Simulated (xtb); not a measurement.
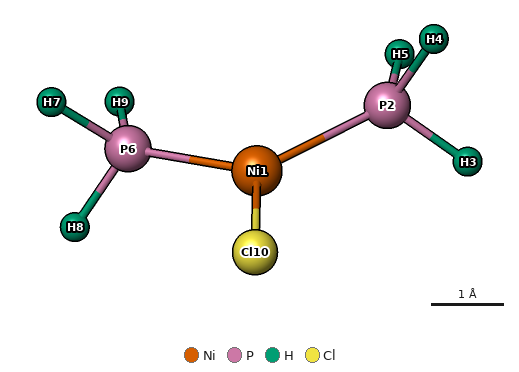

Fig. 1: The input geometry (ball-and-stick view, seen at a tilt; atoms are numbered from 1 in the order of the input). Sticks mark near contacts.

**Run report: NiP$_{2}$H$_{6}$Cl, frequency calculation (part 1 of 2)**

- system: NiP$_{2}$H$_{6}$Cl (Ni(PH3)2Cl), multiplicity 2, SMILES [PH3]->[Ni](<-[PH3])[Cl]
- method: GFN1-xTB (xtb 6.7.1)

The geometry was optimised with GFN1-xTB.

**The input (input.xyz)**
```
10
ClH6NiP2
Ni    -0.43985600    -0.75938300     0.00720300
P      1.71323600    -0.71465800     0.03788500
H      2.41226700    -1.43702000    -0.90052400
H      2.37891300    -1.26192400     1.10953700
H      2.52965700     0.39372500    -0.04472600
P     -1.46908300     1.13189000    -0.05158000
H     -2.30961300     1.46779600     0.98366100
H     -2.41180600     1.35136400    -1.02839300
H     -0.91023900     2.38869200    -0.15202800
Cl    -1.49346600    -2.56048100     0.03897500
```

**File .CHRG**
```
0
```

**File .UHF**
```
1
```

**File detailed.inp**
```
$hess
   step=0.1
$end
```

Hardware: 1 thread of Intel Xeon @ 2.70GHz, 189 GiB of memory available, shared host.

Launch command:
```bash
xtb input.xyz --gfn 1 --hess -I detailed.inp -P 1 > out.txt 2> xtb.err
```

**Output**
```
* xtb version 6.7.1
   ID    Z sym.   atoms
    1   28 Ni     1
    2   15 P      2, 6
    3    1 H      3-5, 7-9
    4   17 Cl     10

           -------------------------------------------------
          |                Calculation Setup                |
           -------------------------------------------------

          program call               : xtb input.xyz --gfn 1 --hess -I detailed.inp -P 1
          coordinate file            : input.xyz
          omp threads                :                     1

           -------------------------------------------------
          |                 G F N 1 - x T B                 |
           -------------------------------------------------

      * Hamiltonian:
        H0-scaling (s, p, d)           1.850000    2.250000    2.000000
        zeta-weighting                 0.000000
      * Dispersion:
        s8                             2.400000
        a1                             0.630000
        a2                             5.000000
        s9                             0.000000
      * Repulsion:
        kExp                           1.500000
        rExp                           1.000000
      * Coulomb:
        alpha                          2.000000
        third order                    atomic
        anisotropic                    false
      * Halogen bond correction:
        rad-scale                      1.300000
        damping                        0.440000

          ...................................................
          :                      SETUP                      :
          :.................................................:
          :  # basis functions                  52          :
          :  # atomic orbitals                  48          :
          :  # shells                           24          :
          :  # electrons                        33          :
          :  # halogen bonds                     2          :
          :  max. iterations                   250          :
          :  Hamiltonian                  GFN1-xTB          :
          :  restarted?                      false          :
          :  GBSA solvation                  false          :
          :  PC potential                    false          :
          :  electronic temp.          300.0000000     K    :
          :  accuracy                    1.0000000          :
          :  -> integral cutoff          0.2500000E+02      :
          :  -> integral neglect         0.1000000E-07      :
          :  -> SCF convergence          0.1000000E-05 Eh   :
          :  -> wf. convergence          0.2000000E-04 e    :
          :  Broyden damping             0.4000000          :
          :  net charge                          0          :
          :  unpaired electrons                  1          :
          ...................................................

 iter      E             dE          RMSdq      gap      omega  full diag
   1    -16.7239228 -0.167239E+02  0.782E+00    5.56       0.0  T
   2    -16.8124256 -0.885028E-01  0.454E+00    1.83       1.0  T
   3    -16.9576322 -0.145207E+00  0.319E+00    4.43       1.0  T
   4    -17.0245127 -0.668805E-01  0.437E-01    3.42       1.0  T
   5    -17.0249860 -0.473319E-03  0.161E-01    3.37       1.0  T
   6    -17.0250084 -0.223975E-04  0.433E-02    3.33       1.0  T
   7    -17.0250213 -0.128701E-04  0.765E-03    3.33       4.1  T
   8    -17.0250222 -0.919734E-06  0.273E-03    3.33      11.6  T
   9    -17.0250223 -0.529816E-07  0.196E-03    3.33      16.1  T
  10    -17.0250223 -0.400133E-07  0.224E-04    3.33     141.0  T
  11    -17.0250223 -0.604022E-09  0.495E-05    3.33     639.4  T
  12    -17.0250223 -0.220695E-10  0.920E-06    3.33    3438.9  T

   *** convergence criteria satisfied after 12 iterations ***

         #    Occupation            Energy/Eh            Energy/eV
      -------------------------------------------------------------
         1        2.0000           -0.8581520             -23.3515
       ...           ...                  ...                  ...
        11        2.0000           -0.4393377             -11.9550
        12        2.0000           -0.4377845             -11.9127
        13        2.0000           -0.3842109             -10.4549
        14        2.0000           -0.3817002             -10.3866
        15        2.0000           -0.3790899             -10.3156
        16        1.9967           -0.3740050             -10.1772
        17        1.0033           -0.3631507              -9.8818 (HOMO)
        18                         -0.2407518              -6.5512 (LUMO)
        19                         -0.2155978              -5.8667
        20                         -0.2101744              -5.7191
        21                         -0.2062713              -5.6129
        22                         -0.1266024              -3.4450
       ...                                ...                  ...
        48                          1.8725779              50.9554
      -------------------------------------------------------------
                  HL-Gap            0.1223988 Eh            3.3306 eV
             Fermi-level           -0.3352633 Eh           -9.1230 eV

 SCC (total)                   0 d,  0 h,  0 min,  0.026 sec
 SCC setup                      ...        0 min,  0.000 sec (  0.491%)
 Dispersion                     ...        0 min,  0.000 sec (  0.208%)
 classical contributions        ...        0 min,  0.000 sec (  0.218%)
 integral evaluation            ...        0 min,  0.006 sec ( 23.618%)
 iterations                     ...        0 min,  0.008 sec ( 30.519%)
 molecular gradient             ...        0 min,  0.011 sec ( 43.222%)
 printout                       ...        0 min,  0.000 sec (  1.645%)

         :::::::::::::::::::::::::::::::::::::::::::::::::::::
         ::                     SUMMARY                     ::
         :::::::::::::::::::::::::::::::::::::::::::::::::::::
         :: total energy             -16.957638405667 Eh    ::
         :: gradient norm              0.000040031119 Eh/a0 ::
         :: HOMO-LUMO gap              3.330641155686 eV    ::
         ::.................................................::
         :: SCC energy               -17.025022328830 Eh    ::
         :: -> electrostatic           0.019737493149 Eh    ::
         :: repulsion energy           0.071960876819 Eh    ::
         :: dispersion energy         -0.004576953656 Eh    ::
         :: halogen bond corr.         0.000000000000 Eh    ::
         :: add. restraining           0.000000000000 Eh    ::
         :: total charge               0.000000000036 e     ::
         :::::::::::::::::::::::::::::::::::::::::::::::::::::

           -------------------------------------------------
          |                Numerical Hessian                |
           -------------------------------------------------
step length          :   0.10000
SCC accuracy         :   0.30000
Hessian scale factor :   1.00000
frozen atoms in %    :   0.00000    0
RMS gradient         :   0.00004
estimated CPU  time      0.02 min

writing file <hessian>.

 projected vibrational frequencies (cm⁻¹)
eigval :       -0.00    -0.00    -0.00     0.00     0.00     0.00
eigval :      -84.90   -66.67    32.50    75.21    97.51   264.54
eigval :      294.22   305.80   334.68   336.88   343.65   378.19
eigval :     1112.80  1125.48  1164.29  1168.08  1176.07  1177.48
eigval :     2387.02  2394.81  2427.60  2431.45  2443.37  2445.56
           -------------------------------------------------
          |                Property Printout                |
           -------------------------------------------------

    * Orbital Energies and Occupations

         #    Occupation            Energy/Eh            Energy/eV
      -------------------------------------------------------------
         1        2.0000           -0.8581522             -23.3515
       ...           ...                  ...                  ...
         5        2.0000           -0.5433234             -14.7846
         6        2.0000           -0.5432732             -14.7832
         7        2.0000           -0.5425297             -14.7630
         8        2.0000           -0.5415520             -14.7364
         9        2.0000           -0.4973280             -13.5330
        10        2.0000           -0.4528026             -12.3214
        11        2.0000           -0.4393378             -11.9550
        12        2.0000           -0.4377846             -11.9127
        13        2.0000           -0.3842110             -10.4549
        14        2.0000           -0.3817003             -10.3866
        15        2.0000           -0.3790900             -10.3156
        16        1.9967           -0.3740051             -10.1772
        17        1.0033           -0.3631508              -9.8818 (HOMO)
        18                         -0.2407518              -6.5512 (LUMO)
        19                         -0.2155977              -5.8667
        20                         -0.2101743              -5.7191
        21                         -0.2062712              -5.6129
        22                         -0.1266023              -3.4450
        23                         -0.1263931              -3.4393
        24                         -0.1221662              -3.3243
        25                         -0.1109401              -3.0188
        26                         -0.1064324              -2.8962
        27                         -0.1020512              -2.7770
        28                         -0.0983763              -2.6770
       ...                                ...                  ...
        48                          1.8725779              50.9554
      -------------------------------------------------------------
                  HL-Gap            0.1223990 Eh            3.3306 eV
             Fermi-level           -0.3352634 Eh           -9.1230 eV
```
